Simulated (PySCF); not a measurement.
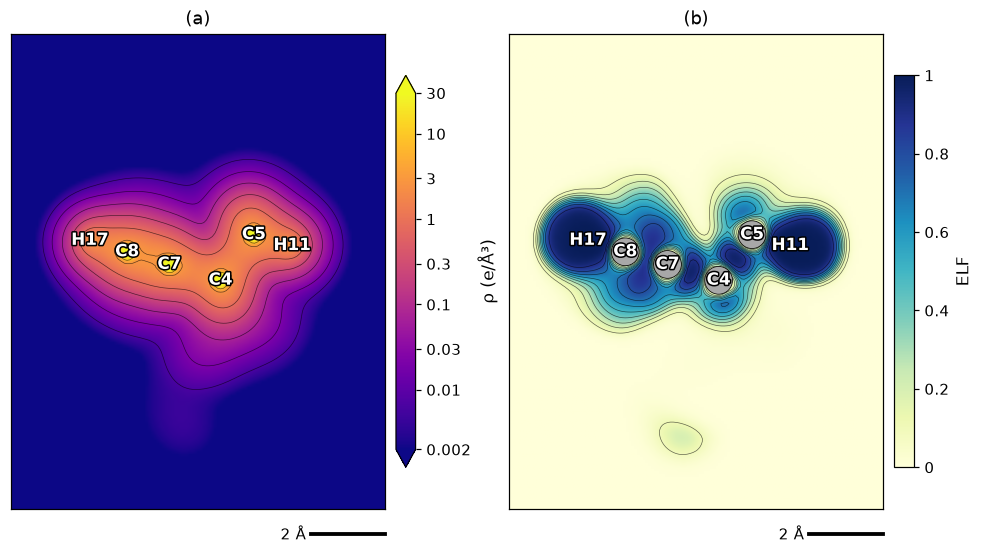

Figure 1: C5H9B2O (SMILES BO[B]C(C)(C)C#C) (doublet). (a) electron density; (b) electron localisation function on the plane of atoms C5, C4 and C7. Grey discs cover the atomic cores in the ELF map.

Geometry: GFN2-xTB.

Level of theory: UKS B3LYP, pcH-1 on B C H O, non-relativistic, mean-field spin-orbit, GIAO in PySCF 2.14.0, density-fitted response routines.

```csv
atom,x (Å),y (Å),z (Å)
B,3.2055,0.2993,0.1309
O,1.9758,-0.0265,0.4926
B,0.8389,-0.3718,0.9017
C,-0.6064,-0.2027,0.1973
C,-1.8136,-0.5270,1.0897
C,-0.6306,-1.1035,-1.0516
C,-0.6850,1.1879,-0.2156
C,-0.7265,2.3399,-0.5432
H,3.6406,1.3380,0.4744
H,3.8286,-0.4740,-0.5035
H,-1.7803,-1.5674,1.4054
H,-2.7417,-0.3565,0.5460
H,-1.8147,0.1044,1.9751
H,-0.5693,-2.1503,-0.7602
H,0.2051,-0.8749,-1.7098
H,-1.5566,-0.9489,-1.6038
H,-0.7766,3.3463,-0.8352
```

Q: Describe what can be read from this map.

A: The section cuts through C and H sites. C–C (1.20 Å): the density is about 2.8 e/Å³ at the midpoint; the ELF peaks at about 0.85 between the atoms: a multiple bond. C–H (1.05 Å): the density is about 2.1 e/Å³ at the midpoint; the ELF climbs to about 1 towards the hydrogen, as it does in any bond to H; an ordinary covalent bond to hydrogen.

The PySCF run behind this (17 atoms in its input) needed 81 s on one thread of Arm Neoverse V2, with a peak memory of 1 GiB. The host was shared with other jobs, which can slow a run.
